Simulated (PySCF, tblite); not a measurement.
# Si3H8: bond homolysis

What do calculations give for the bond homolysis of Si3H8 (`[SiH3][SiH2][SiH3]`)?

Computed with tblite 0.8.0 and PySCF 2.14.0 and routines of our own; the level stands in each step. Atoms count from 0.

### Step 1. The starting structure

11 atoms, charge 0, multiplicity 1; geometry from: start built from the parent or by distance geometry.

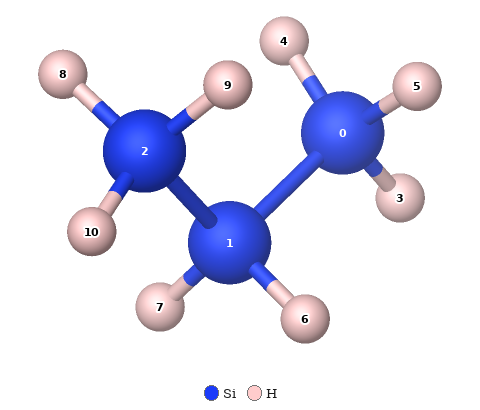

The starting geometry (silicon blue, hydrogen pink).

### Step 2. Optimising the geometry with GFN2-xTB

What the job is given:

```
{"job": {"kind": "relax", "xc": "GFN2-xTB", "basis": "xTB"}, "charge": 0, "multiplicity": 1}
Si     1.751200     0.706500    -0.047300
Si     0.159600    -0.879800    -0.227200
Si    -1.852700    -0.031100     0.069900
H      3.047400     0.086700    -0.183300
H      1.536400     1.787400    -0.992400
H      1.534200     1.279900     1.305400
H      0.389300    -1.760600     0.958300
H      0.316500    -1.677500    -1.407700
H     -2.257900     0.831600    -1.053800
H     -1.800500     0.820400     1.280600
H     -2.812600    -1.158000     0.245600
```

Launch:

```console
$ OMP_NUM_THREADS=1 python redox_run.py task.json out
```

One launch serves the whole session: the jobs run in the order shown.

Standard output:

```text
step      E/eV     max force
  0    -251.01266    1.759
  1    -251.08804    0.635
  2    -251.12251    0.408
  3    -251.14088    0.440
  4    -251.18345    0.699
  5    -251.22438    0.738
  6    -251.25303    0.489
  7    -251.26843    0.375
  8    -251.27928    0.271
  9    -251.28637    0.308
 10    -251.29169    0.234
 11    -251.29426    0.113
 12    -251.29575    0.105
 13    -251.29767    0.127
 14    -251.30022    0.151
 15    -251.30274    0.139
 16    -251.30440    0.119
 17    -251.30536    0.094
 18    -251.30618    0.095
 19    -251.30734    0.090
 20    -251.30884    0.132
 21    -251.31027    0.154
 22    -251.31120    0.111
 23    -251.31169    0.047
 24    -251.31197    0.045
 25    -251.31223    0.051
 26    -251.31254    0.073
 27    -251.31299    0.083
 28    -251.31364    0.090
 29    -251.31446    0.087
 30    -251.31511    0.062
 31    -251.31535    0.027
 32    -251.31541    0.025
 33    -251.31546    0.023
 34    -251.31554    0.028
 35    -251.31570    0.043
 36    -251.31593    0.050
 37    -251.31613    0.041
 38    -251.31624    0.027
 39    -251.31632    0.026
 40    -251.31643    0.046
 41    -251.31666    0.068
 42    -251.31702    0.078
 43    -251.31739    0.060
 44    -251.31757    0.026
 45    -251.31763    0.019
 46    -251.31766    0.021
 47    -251.31772    0.026
 48    -251.31780    0.029
 49    -251.31786    0.019
 50    -251.31788    0.005
```

Step by step: (not every step is listed)

```csv
step,energy from step 0 (eV),largest force (eV/Å)
0,0.0000,1.7591
1,-0.0754,0.6353
2,-0.1098,0.4075
3,-0.1282,0.4397
4,-0.1708,0.6992
5,-0.2117,0.7384
6,-0.2404,0.4887
7,-0.2558,0.3745
8,-0.2666,0.2711
11,-0.2816,0.1125
14,-0.2876,0.1509
17,-0.2927,0.0938
20,-0.2962,0.1317
23,-0.2990,0.0468
26,-0.2999,0.0726
29,-0.3018,0.0867
32,-0.3028,0.0248
35,-0.3030,0.0429
38,-0.3036,0.0266
41,-0.3040,0.0680
44,-0.3049,0.0264
45,-0.3050,0.0193
46,-0.3050,0.0209
47,-0.3051,0.0258
48,-0.3051,0.0288
49,-0.3052,0.0187
50,-0.3052,0.0054
```

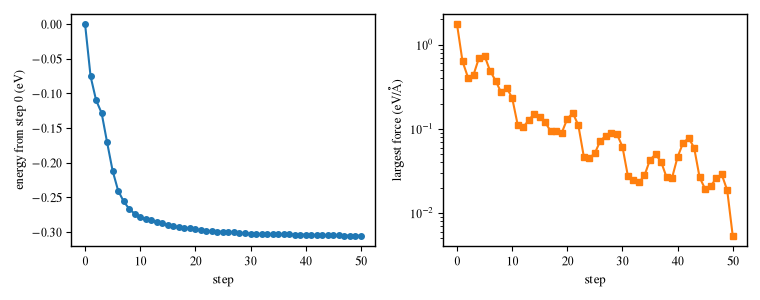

Energy and force, step by step.

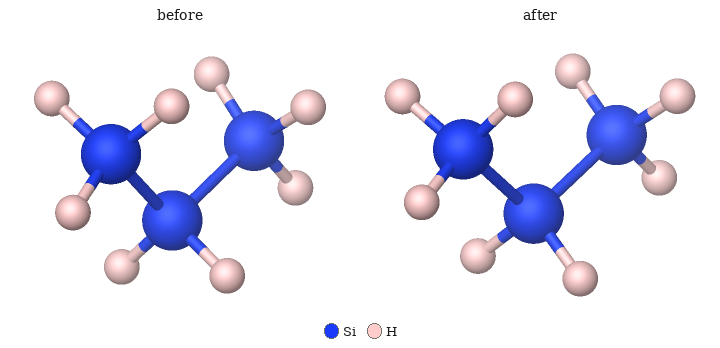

The geometry before (left) and after (right).

Distances of close pairs at the start and the end, largest changes first:

| bond | before (Å) | after (Å) | change (Å) |
| --- | --- | --- | --- |
| Si1–Si2 | 2.204 | 2.314 | +0.110 |
| Si0–Si1 | 2.254 | 2.314 | +0.060 |
| Si1–H7 | 1.433 | 1.474 | +0.041 |
| Si2–H10 | 1.491 | 1.465 | -0.026 |
| Si0–H3 | 1.443 | 1.465 | +0.022 |
| Si1–H6 | 1.495 | 1.474 | -0.021 |
| Si0–H5 | 1.485 | 1.466 | -0.019 |
| Si2–H9 | 1.481 | 1.466 | -0.015 |

The final coordinates are the input of the step that follows.

### Step 3. Harmonic vibrations with GFN2-xTB

What the job is given:

```
{"job": {"kind": "ir", "xc": "GFN2-xTB", "basis": "xTB"}, "charge": 0, "multiplicity": 1}
Si     1.859609     0.716302    -0.008986
Si     0.175215    -0.866112    -0.134044
Si    -1.986849    -0.073079     0.095683
H      3.209952     0.174957    -0.179351
H      1.702396     1.753145    -1.033037
H      1.855285     1.407568     1.283734
H      0.419665    -1.914151     0.872910
H      0.289435    -1.602953    -1.405418
H     -2.391553     0.741365    -1.053554
H     -2.118172     0.786174     1.276367
H     -3.004134    -1.117874     0.233768
```

Standard output:

```text
mode    cm-1     km/mol
  1      30.2      0.00
  2      35.0      0.00
  3      98.5      1.96
  4     319.1     49.85
  5     395.0     16.67
  6     404.7     12.06
  7     408.4     11.75
  8     458.0     15.83
  9     473.5     23.86
 10     504.3     17.67
 11     573.9      0.02
 12     622.9    828.06
 13     780.8    622.66
 14     791.7    422.78
 15     813.7     98.71
 16     821.5    158.86
 17     823.4     95.43
 18     832.4    243.96
 19     847.4     53.92
 20    2142.6    286.16
 21    2146.3    122.22
 22    2221.6     23.29
 23    2225.4     44.06
 24    2233.6    709.21
 25    2236.3    761.00
 26    2237.1    108.51
 27    2240.9    315.14
ZPE 165.792  H(298)-E 189.793  G(298)-E 82.628 kJ/mol  S 359.43 J/(mol K)
```

Which atoms move in the most intense modes:

| cm⁻¹ | km/mol | atoms |
| --- | --- | --- |
| 623 | 828.1 | H6 37 %, H7 36 %, Si1 13 % |
| 781 | 622.7 | H5 15 %, H4 15 %, H9 15 %, H8 14 % |
| 792 | 422.8 | H10 14 %, H3 14 %, H8 12 %, H5 12 % |
| 832 | 244.0 | H3 28 %, H10 27 %, H4 11 %, H9 10 % |
| 2143 | 286.2 | H7 57 %, H6 37 % |
| 2234 | 709.2 | H5 54 %, H9 40 % |
| 2236 | 761.0 | H8 50 %, H4 38 % |
| 2241 | 315.1 | H3 43 %, H10 41 % |

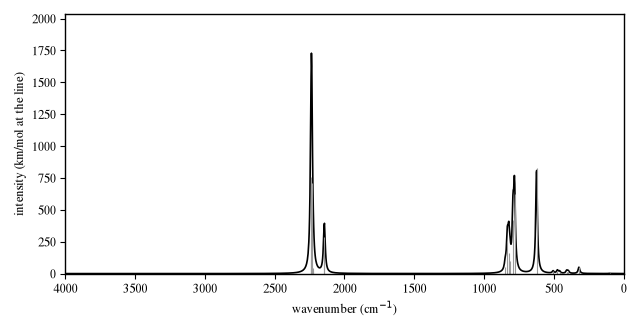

The infrared spectrum from these modes, unscaled. Lines are broadened to a width of 14 cm⁻¹ (Lorentzian).

### Step 4. Optimising the geometry at PBE0-D3(BJ)/def2-SVP

The job, as its differences from that of step 3:

```diff
@@ -1,2 +1,2 @@
-{"job": {"kind": "ir", "xc": "GFN2-xTB", "basis": "xTB"}, "charge": 0, "multiplicity": 1}
+{"job": {"xc": "PBE0", "basis": "def2-SVP", "d3": "d3bj", "grid": 1, "kind": "geom"}, "charge": 0, "multiplicity": 1}
 Si     1.859609     0.716302    -0.008986
```

Standard output:

```text
step   0  E = -872.62113393  max force = 0.011742
step   1  E = -872.62595819  max force = 0.002020
step   2  E = -872.62613102  max force = 0.001050
step   3  E = -872.62619787  max force = 0.000191
step   4  E = -872.62623034  max force = 0.000256
step   5  E = -872.62624673  max force = 0.000173
step   6  E = -872.62625545  max force = 0.000068
optimisation converged
```

It took 19 s on 1 thread of Arm Neoverse V1, shared host.

Along the way:

```csv
step,energy from step 0 (eV),largest force component (eV/Å)
0,0.0000,0.6038
1,-0.1313,0.1039
2,-0.1360,0.0540
3,-0.1378,0.0098
4,-0.1387,0.0132
5,-0.1391,0.0089
6,-0.1394,0.0035
```

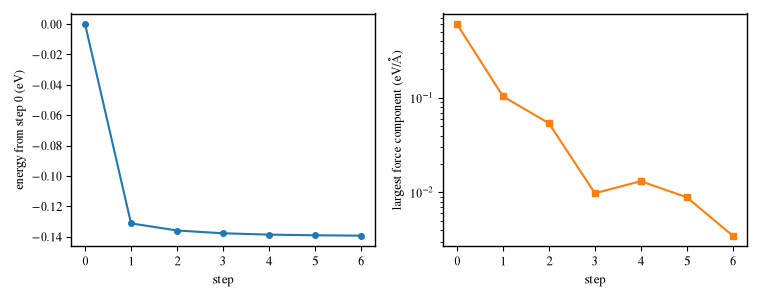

Energy and force, step by step.

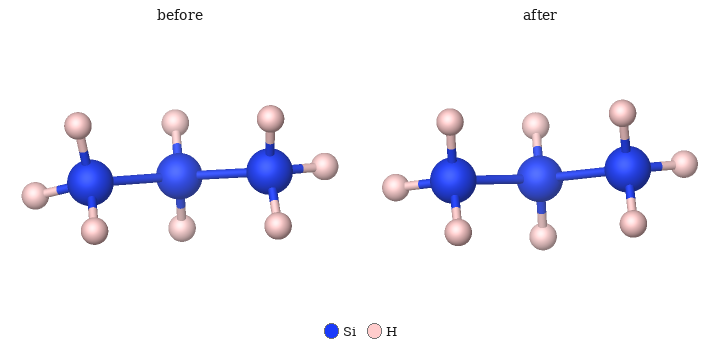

The geometry before (left) and after (right).

Close pairs (by a distance rule), those that changed most:

```
   bond  before (Å)  after (Å)  change (Å)
Si1–Si2       2.314      2.345      +0.031
 Si0–H3       1.465      1.495      +0.030
Si2–H10       1.465      1.495      +0.030
 Si2–H8       1.466      1.496      +0.030
 Si0–H4       1.466      1.496      +0.030
Si0–Si1       2.314      2.344      +0.030
 Si0–H5       1.466      1.496      +0.030
 Si2–H9       1.466      1.496      +0.030
```

The final coordinates are the input of the step that follows.

```
                         at the end point                value
rotational constants (GHz, main isotopes)  8.867, 2.036, 1.758
                        dipole moment (D)                 0.08
```

### Step 5. Harmonic vibrations (Si₃H₈): PBE0-D3(BJ)/def2-SVP

What the job is given:

```
{"job": {"xc": "PBE0", "basis": "def2-SVP", "d3": "d3bj", "grid": 2, "kind": "hessian"}, "charge": 0, "multiplicity": 1}
Si     1.803632     0.731490    -0.036046
Si     0.196077    -0.974478    -0.068789
Si    -1.943204    -0.024688     0.073809
H      3.185097     0.185555    -0.206997
H      1.525909     1.701220    -1.140424
H      1.727778     1.460121     1.267932
H      0.419990    -1.903095     1.084605
H      0.315282    -1.759592    -1.338583
H     -2.162201     0.881089    -1.096028
H     -2.049693     0.782414     1.328512
H     -3.008785    -1.073487     0.080860
```

Standard output:

```text
coarse grid: 9832 points
cycle   1  E = -872.5154943755  dE = -3.742e-01  |g| = 1.081e-01  |ddm| = 2.780e+00
cycle   2  E = -872.5184890515  dE = -2.995e-03  |g| = 4.325e-02  |ddm| = 1.871e-01
cycle   3  E = -872.5191138738  dE = -6.248e-04  |g| = 1.828e-02  |ddm| = 8.787e-02
cycle   4  E = -872.5192512885  dE = -1.374e-04  |g| = 1.595e-03  |ddm| = 2.673e-02
cycle   5  E = -872.5192522118  dE = -9.233e-07  |g| = 4.706e-04  |ddm| = 3.399e-03
final grid: 78760 points
cycle   6  E = -872.6262044403  dE = -3.701e-06  |g| = 5.278e-04  |ddm| = 1.327e-02
cycle   7  E = -872.6262045087  dE = -6.836e-08  |g| = 3.142e-04  |ddm| = 1.719e-03
cycle   8  E = -872.6262045465  dE = -3.776e-08  |g| = 3.888e-05  |ddm| = 5.318e-04
cycle   9  E = -872.6262045470  dE = -5.446e-10  |g| = 1.508e-05  |ddm| = 9.148e-05
cycle  10  E = -872.6262045471  dE = -1.135e-10  |g| = 8.191e-07  |ddm| = 2.529e-05
cycle  11  E = -872.6262045471  dE = -1.137e-12  |g| = 3.426e-07  |ddm| = 1.985e-06
converged SCF energy = -872.6262045471

mode    cm-1
  1      86.5
  2      95.5
  3     100.6
  4     308.8
  5     393.9
  6     414.5
  7     429.4
  8     465.9
  9     562.6
 10     588.1
 11     701.6
 12     702.3
 13     858.9
 14     872.0
 15     908.8
 16     931.5
 17     932.9
 18     936.0
 19     939.4
 20    2205.9
 21    2214.7
 22    2217.3
 23    2221.4
 24    2228.8
 25    2231.5
 26    2233.0
 27    2234.2
ZPE 173.555  H(298)-E 195.885  G(298)-E 92.035 kJ/mol  S 348.31 J/(mol K)
```

Run time: 1.7 min. Hardware: 1 thread of Arm Neoverse V1, shared host; peak memory 1.4 GiB.

Zero-point energy 173.56 kJ/mol (xTB gave 165.79).

### Step 6. Single point (Si3H8): M06-2X/def2-TZVP

Geometry: PBE0-D3(BJ)/def2-SVP.

The job, as its differences from that of step 5:

```diff
@@ -1,2 +1,2 @@
-{"job": {"xc": "PBE0", "basis": "def2-SVP", "d3": "d3bj", "grid": 2, "kind": "hessian"}, "charge": 0, "multiplicity": 1}
+{"job": {"kind": "sp", "xc": "M06-2X", "basis": "def2-TZVP", "grid": 3}, "charge": 0, "multiplicity": 1}
 Si     1.803632     0.731490    -0.036046
```

Standard output:

```text
coarse grid: 39016 points
cycle   1  E = -873.1995320680  dE = -3.493e-01  |g| = 1.779e-01  |ddm| = 2.178e+00
cycle   2  E = -873.2098599596  dE = -1.033e-02  |g| = 7.493e-02  |ddm| = 2.073e-01
cycle   3  E = -873.2111623632  dE = -1.302e-03  |g| = 2.254e-02  |ddm| = 9.231e-02
cycle   4  E = -873.2113488823  dE = -1.865e-04  |g| = 4.760e-03  |ddm| = 2.581e-02
cycle   5  E = -873.2113569693  dE = -8.087e-06  |g| = 1.132e-03  |ddm| = 4.810e-03
final grid: 136008 points
cycle   6  E = -873.2103912757  dE = -1.326e-05  |g| = 2.051e-03  |ddm| = 8.858e-03
cycle   7  E = -873.2103918443  dE = -5.687e-07  |g| = 1.030e-03  |ddm| = 2.084e-03
cycle   8  E = -873.2103920644  dE = -2.201e-07  |g| = 1.366e-04  |ddm| = 8.825e-04
cycle   9  E = -873.2103920723  dE = -7.872e-09  |g| = 4.177e-05  |ddm| = 1.774e-04
converged SCF energy = -873.2103920723
```

Wall time 10 s (1 thread of Arm Neoverse V1, shared host); peak memory 0.83 GiB.

### Step 7. Relaxing the molecule with GFN2-xTB

This step treats Si3H7 radical, labelled `[SiH2][SiH2][SiH3]` (the label fixes atoms and charge, not where charge and spin sit).

What the job is given:

```
{"job": {"kind": "relax", "xc": "GFN2-xTB", "basis": "xTB"}, "charge": 0, "multiplicity": 2}
Si     1.819900     0.725400    -0.041300
Si     0.185300    -0.965800    -0.091800
Si    -1.925800    -0.032300     0.077000
H      1.523400     1.715800    -1.161000
H      1.724600     1.456300     1.279300
H      0.409000    -1.904800     1.075800
H      0.315700    -1.753800    -1.349600
H     -2.150800     0.890100    -1.091000
H     -2.040700     0.775600     1.327300
H     -3.018100    -1.076200     0.086200
```

Standard output:

```text
step      E/eV     max force
  0    -235.85592    0.843
  1    -235.90747    0.698
  2    -235.98619    0.630
  3    -235.99574    0.372
  4    -236.00743    0.190
  5    -236.00963    0.214
  6    -236.01424    0.206
  7    -236.01782    0.216
  8    -236.02368    0.283
  9    -236.02896    0.247
 10    -236.03307    0.172
 11    -236.03538    0.112
 12    -236.03672    0.097
 13    -236.03799    0.108
 14    -236.03978    0.108
 15    -236.04224    0.132
 16    -236.04504    0.162
 17    -236.04723    0.126
 18    -236.04843    0.081
 19    -236.04914    0.076
 20    -236.05013    0.100
 21    -236.05196    0.142
 22    -236.05470    0.171
 23    -236.05735    0.160
 24    -236.05875    0.080
 25    -236.05935    0.073
 26    -236.06002    0.091
 27    -236.06142    0.159
 28    -236.06404    0.260
 29    -236.06764    0.292
 30    -236.07040    0.205
 31    -236.07170    0.086
 32    -236.07218    0.071
 33    -236.07262    0.080
 34    -236.07325    0.077
 35    -236.07384    0.071
 36    -236.07415    0.033
 37    -236.07423    0.015
 38    -236.07425    0.008
```

Step by step: (not every step is listed)

| step | energy from step 0 (eV) | largest force (eV/Å) |
| --- | --- | --- |
| 0 | 0.0000 | 0.8433 |
| 1 | -0.0515 | 0.6984 |
| 2 | -0.1303 | 0.6298 |
| 3 | -0.1398 | 0.3723 |
| 4 | -0.1515 | 0.1899 |
| 5 | -0.1537 | 0.2142 |
| 6 | -0.1583 | 0.2061 |
| 7 | -0.1619 | 0.2156 |
| 8 | -0.1678 | 0.2826 |
| 10 | -0.1772 | 0.1721 |
| 12 | -0.1808 | 0.0966 |
| 14 | -0.1839 | 0.1076 |
| 16 | -0.1891 | 0.1620 |
| 18 | -0.1925 | 0.0812 |
| 20 | -0.1942 | 0.0997 |
| 22 | -0.1988 | 0.1711 |
| 24 | -0.2028 | 0.0796 |
| 26 | -0.2041 | 0.0913 |
| 28 | -0.2081 | 0.2603 |
| 30 | -0.2145 | 0.2045 |
| 32 | -0.2163 | 0.0714 |
| 33 | -0.2167 | 0.0801 |
| 34 | -0.2173 | 0.0769 |
| 35 | -0.2179 | 0.0707 |
| 36 | -0.2182 | 0.0335 |
| 37 | -0.2183 | 0.0149 |
| 38 | -0.2183 | 0.0084 |

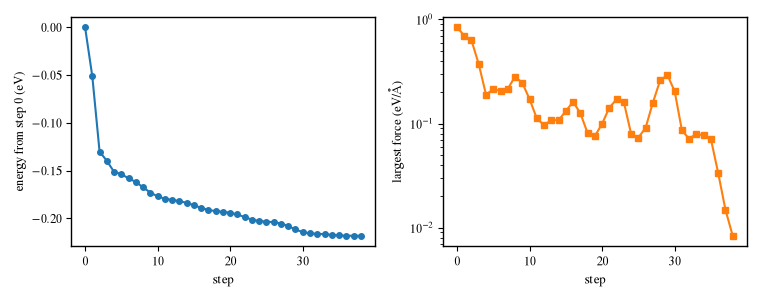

Energy and force, step by step.

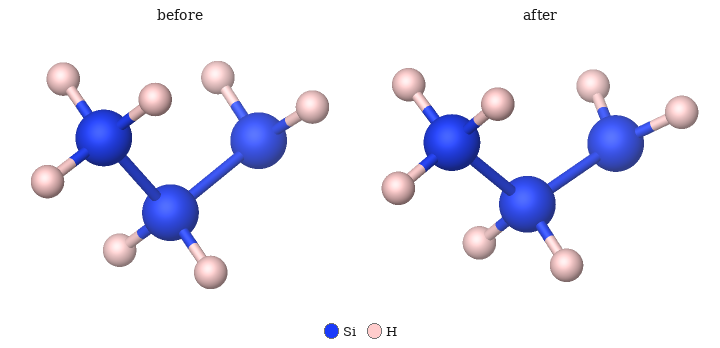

The geometry before (left) and after (right).

Close pairs (by a distance rule), those that changed most:

| bond | before (Å) | after (Å) | change (Å) |
| --- | --- | --- | --- |
| Si0–Si1 | 2.353 | 2.280 | -0.073 |
| Si0–H3 | 1.524 | 1.467 | -0.057 |
| Si0–H4 | 1.512 | 1.467 | -0.046 |
| Si2–H9 | 1.511 | 1.466 | -0.045 |
| Si1–H5 | 1.515 | 1.476 | -0.039 |
| Si2–H7 | 1.505 | 1.467 | -0.038 |
| Si2–H8 | 1.493 | 1.467 | -0.026 |
| Si1–H6 | 1.490 | 1.477 | -0.013 |

The final coordinates are the input of the step that follows.

### Step 8. Infrared spectrum with GFN2-xTB

What the job is given:

```
{"job": {"kind": "ir", "xc": "GFN2-xTB", "basis": "xTB"}, "charge": 0, "multiplicity": 2}
Si     1.841684     0.707068    -0.033493
Si     0.123965    -0.792065    -0.060807
Si    -2.094314    -0.126581     0.075668
H      1.969295     1.688737    -1.115901
H      2.133300     1.466909     1.186639
H      0.399466    -1.751217     1.026885
H      0.302534    -1.586725    -1.292599
H     -2.417191     0.760237    -1.047113
H     -2.313509     0.655138     1.297494
H     -3.102679    -1.191200     0.074019
```

Standard output:

```text
mode    cm-1     km/mol
  1      41.0      0.02
  2      82.7      0.33
  3      97.0      3.07
  4     305.2     49.12
  5     370.1      0.02
  6     381.6     16.71
  7     397.5     13.54
  8     436.3      3.93
  9     459.2     17.11
 10     531.7      0.66
 11     610.7      2.43
 12     652.3    767.99
 13     782.6    611.16
 14     814.8      0.11
 15     819.8    509.14
 16     826.4    117.15
 17     836.1      7.33
 18    2108.0    296.09
 19    2114.2    187.30
 20    2205.1     67.81
 21    2206.5    131.91
 22    2217.0    559.92
 23    2221.0    745.07
 24    2222.9    250.82
ZPE 141.997  H(298)-E 165.430  G(298)-E 58.056 kJ/mol  S 360.13 J/(mol K)
```

Which atoms move in the most intense modes:

| cm⁻¹ | km/mol | atoms |
| --- | --- | --- |
| 652 | 768.0 | H6 45 %, H5 34 % |
| 783 | 611.2 | H7 26 %, H8 25 %, H9 23 % |
| 820 | 509.1 | H5 18 %, H6 18 %, H3 15 %, H4 15 % |
| 2108 | 296.1 | H6 83 %, H5 12 % |
| 2114 | 187.3 | H5 83 %, H6 13 % |
| 2217 | 559.9 | H9 60 %, H8 21 % |
| 2221 | 745.1 | H8 57 %, H7 13 %, H9 12 % |
| 2223 | 250.8 | H7 67 %, H9 20 % |

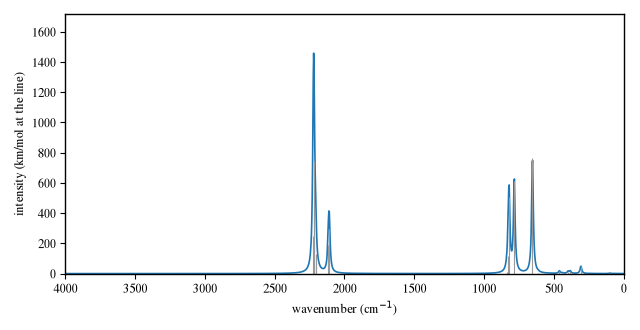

The infrared spectrum from these modes, unscaled. Lines are broadened to a width of 14 cm⁻¹ (Lorentzian).

### Step 9. Geometry optimisation at PBE0-D3(BJ)/def2-SVP

This step treats Si₃H₇ radical, labelled `[SiH2][SiH2][SiH3]` (the label fixes atoms and charge, not where charge and spin sit).

The job, as its differences from that of step 8:

```diff
@@ -1,2 +1,2 @@
-{"job": {"kind": "ir", "xc": "GFN2-xTB", "basis": "xTB"}, "charge": 0, "multiplicity": 2}
+{"job": {"xc": "PBE0", "basis": "def2-SVP", "d3": "d3bj", "grid": 1, "kind": "geom"}, "charge": 0, "multiplicity": 2}
 Si     1.841684     0.707068    -0.033493
```

Standard output:

```text
step   0  E = -871.97963913  max force = 0.012160
step   1  E = -871.98486443  max force = 0.006214
step   2  E = -871.98566856  max force = 0.000375
step   3  E = -871.98571405  max force = 0.000165
step   4  E = -871.98572255  max force = 0.000130
optimisation converged
```

Wall time 20 s (1 thread of Arm Neoverse V1, shared host).

Step by step:

```csv
step,energy from step 0 (eV),largest force component (eV/Å)
0,0.0000,0.6253
1,-0.1422,0.3195
2,-0.1641,0.0193
3,-0.1653,0.0085
4,-0.1655,0.0067
```

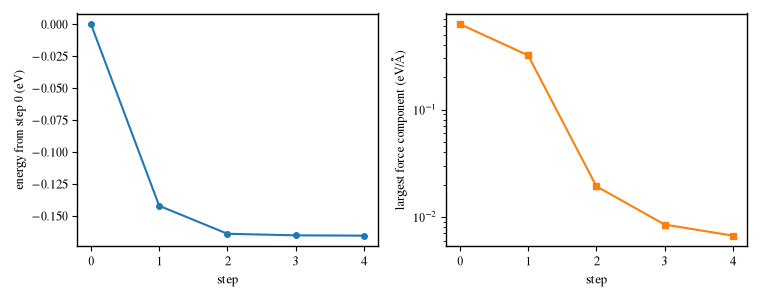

Energy and force, step by step.

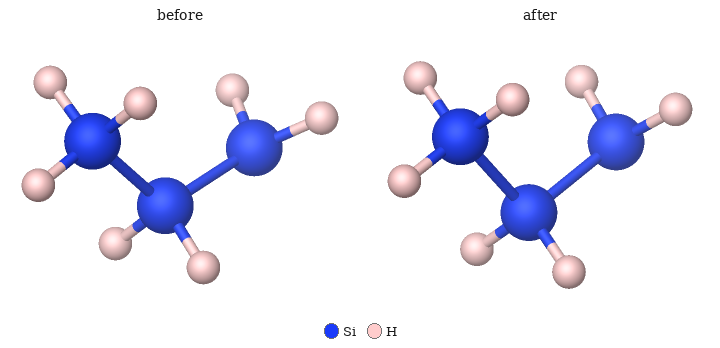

Before and after, at one scale.

Distances of close pairs at the start and the end, largest changes first:

```csv
bond,before (Å),after (Å),change (Å)
Si0–Si1,2.280,2.329,+0.049
Si0–H4,1.467,1.497,+0.031
Si0–H3,1.467,1.497,+0.030
Si2–H9,1.466,1.496,+0.030
Si1–Si2,2.320,2.350,+0.030
Si2–H7,1.467,1.495,+0.029
Si2–H8,1.467,1.495,+0.028
Si1–H5,1.476,1.497,+0.021
```

The end geometry stands in the next job.

```
                         at the end point                value
rotational constants (GHz, main isotopes)  9.142, 2.089, 1.809
                        dipole moment (D)                 0.12
                                     ⟨S²⟩                0.754
```

[end of part 1 of 3]
